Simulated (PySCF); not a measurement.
Run report: C$_{5}$H$_{10}$BFSi, NMR shielding calculation

System: C$_{5}$H$_{10}$BFSi.
Method: GIAO PBE0/pcSseg-1 NMR shielding, non-relativistic, gas phase (PySCF 2.14.0).

The geometry comes from this level: GFN2-xTB. Figures and captions count atoms from 1; the log counts them from 0 in places.

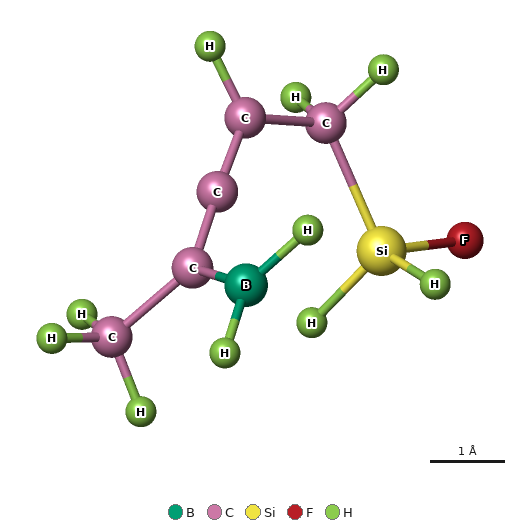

*The input geometry (ball-and-stick view, seen at a tilt).*

Bond lengths as drawn: B–C 1.54 Å, B–H 1.17 Å, C–C 1.29 to 1.51 Å, C–H 1.08 to 1.09 Å, C–Si 1.90 Å, F–Si 1.62 Å and H–Si 1.45 to 1.46 Å.

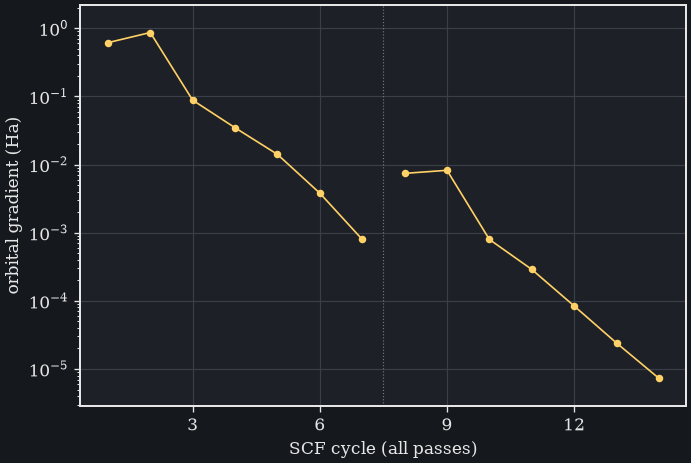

*Convergence of the self-consistent field: orbital gradient against the SCF cycle. The dotted line marks the change from a coarse to the final integration grid.*

The first 7 cycles use a coarse grid, the final grid takes over at cycle 8, and the field converges after 14 cycles in all.

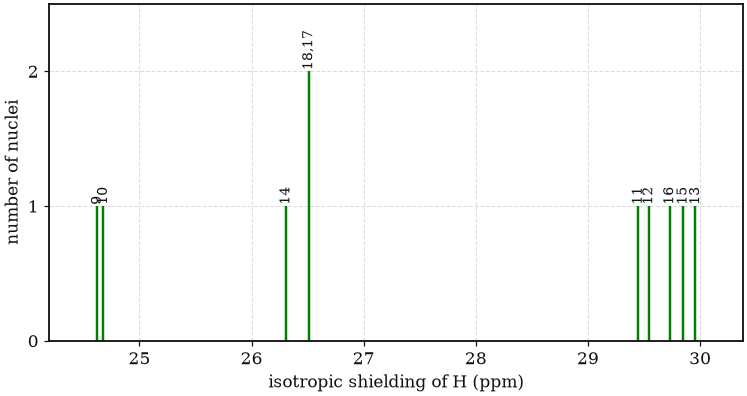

*Isotropic shieldings of the hydrogen nuclei in this fixed geometry, labelled by atom number; shielding grows to the right, so chemical shift grows to the left.*

The least shielded is H9 (24.6 ppm), the most shielded H13 (30.0 ppm).

The input that produced these results follows, with the program's output.

## Input file
```
{"job": {"xc": "PBE0", "basis": "pcSseg-1", "kind": "nmr", "pop": false}, "charge": 0, "multiplicity": 1}
B     -1.716425     1.278002     1.387030
C     -1.377795     0.032196     0.551251
C     -1.817669    -1.346398     0.992154
C     -0.691447     0.164762    -0.563337
C      0.011264     0.328851    -1.637304
C      1.514729     0.301478    -1.673196
Si     2.312728    -0.057328     0.010735
F      3.908248    -0.050880    -0.251302
H     -2.318673     1.167157     2.383772
H     -1.373444     2.333498     1.018844
H     -2.902996    -1.380998     1.071604
H     -1.403588    -1.566073     1.974758
H     -1.491143    -2.113200     0.292284
H     -0.484464     0.504715    -2.585346
H      1.829550    -0.446471    -2.407998
H      1.867624     1.263363    -2.058774
H      2.092461     0.995554     0.989464
H      2.032280    -1.401911     0.493703
```

The first line tells a small driver script what to run in PySCF; the rest is the geometry in Å.

Launched with:
```bash
OMP_NUM_THREADS=1 python <driver script> task.json out
```

## Output
```
coarse grid: 15432 points
cycle   1  E = -610.0466516916  dE =  7.230e-01  |g| = 6.138e-01  |ddm| = 3.909e+00
cycle   2  E = -609.9980418040  dE =  4.861e-02  |g| = 8.652e-01  |ddm| = 1.234e+00
cycle   3  E = -610.1196622826  dE = -1.216e-01  |g| = 8.798e-02  |ddm| = 7.287e-01
cycle   4  E = -610.1210861179  dE = -1.424e-03  |g| = 3.465e-02  |ddm| = 1.100e-01
cycle   5  E = -610.1213539147  dE = -2.678e-04  |g| = 1.410e-02  |ddm| = 4.382e-02
cycle   6  E = -610.1214089540  dE = -5.504e-05  |g| = 3.801e-03  |ddm| = 1.680e-02
cycle   7  E = -610.1214123847  dE = -3.431e-06  |g| = 7.978e-04  |ddm| = 3.952e-03
final grid: 144504 points
cycle   8  E = -610.1729313708  dE = -3.746e-05  |g| = 7.420e-03  |ddm| = 3.760e-02
cycle   9  E = -610.1729282310  dE =  3.140e-06  |g| = 8.228e-03  |ddm| = 1.571e-02
cycle  10  E = -610.1729465183  dE = -1.829e-05  |g| = 7.960e-04  |ddm| = 8.535e-03
cycle  11  E = -610.1729466504  dE = -1.321e-07  |g| = 2.892e-04  |ddm| = 8.500e-04
cycle  12  E = -610.1729466681  dE = -1.771e-08  |g| = 8.407e-05  |ddm| = 2.889e-04
cycle  13  E = -610.1729466699  dE = -1.829e-09  |g| = 2.406e-05  |ddm| = 1.040e-04
cycle  14  E = -610.1729466700  dE = -1.116e-10  |g| = 7.296e-06  |ddm| = 2.545e-05
converged SCF energy = -610.1729466700

GIAO shielding tensors (ppm)
atom      isotropic    diamagn.    paramagn.     s11        s22        s33       span
  0 B       24.816     193.057    -168.241    -28.747    -20.955    124.150    152.897
  1 C       75.029     262.043    -187.014     -6.949     56.478    175.558    182.507
  2 C      163.851     247.289     -83.438    148.255    161.540    181.758     33.503
  3 C      -47.723     264.036    -311.759    -75.426    -71.804      4.063     79.490
  4 C      105.924     262.796    -156.872     26.776    127.915    163.081    136.305
  5 C      172.793     256.296     -83.504    165.109    167.461    185.808     20.699
  6 Si     342.555     876.970    -534.415    293.010    332.177    402.477    109.467
  7 F      400.843     463.335     -62.493    373.804    402.715    426.009     52.204
  8 H       24.624      30.590      -5.966     18.435     27.479     27.957      9.522
  9 H       24.678      30.681      -6.004     18.225     27.247     28.561     10.335
 10 H       29.447      28.436       1.011     25.970     26.985     35.387      9.417
 11 H       29.541      30.236      -0.695     26.439     27.329     34.854      8.415
 12 H       29.958      30.894      -0.936     25.959     29.834     34.083      8.124
 13 H       26.305      31.377      -5.072     22.732     27.097     29.085      6.353
 14 H       29.847      30.237      -0.390     25.702     27.996     35.842     10.140
 15 H       29.728      30.216      -0.489     25.399     27.933     35.851     10.451
 16 H       26.519      30.580      -4.061     22.566     26.635     30.356      7.790
 17 H       26.498      30.587      -4.090     22.578     26.510     30.405      7.828
```

## Results in brief

| quantity | value |
| --- | --- |
| outcome | converged |
| total energy | −610.172947 hartree |
| HOMO | −7.59 eV |
| LUMO | −2.06 eV |
| dipole moment | 1.85 D |
| isotropic shielding, B | 24.8 ppm |
| isotropic shielding, C | −47.7 to 172.8 ppm |
| isotropic shielding, Si | 342.6 ppm |
| isotropic shielding, F | 400.8 ppm |
| isotropic shielding, H | 24.6 to 30.0 ppm |
| hardware | 1 CPU thread, shared host |
| wall time | 27 s |
| peak memory | 0.96 GiB |

Hardware: one thread of Intel Xeon at 2.6 GHz. The machine was shared with other jobs.
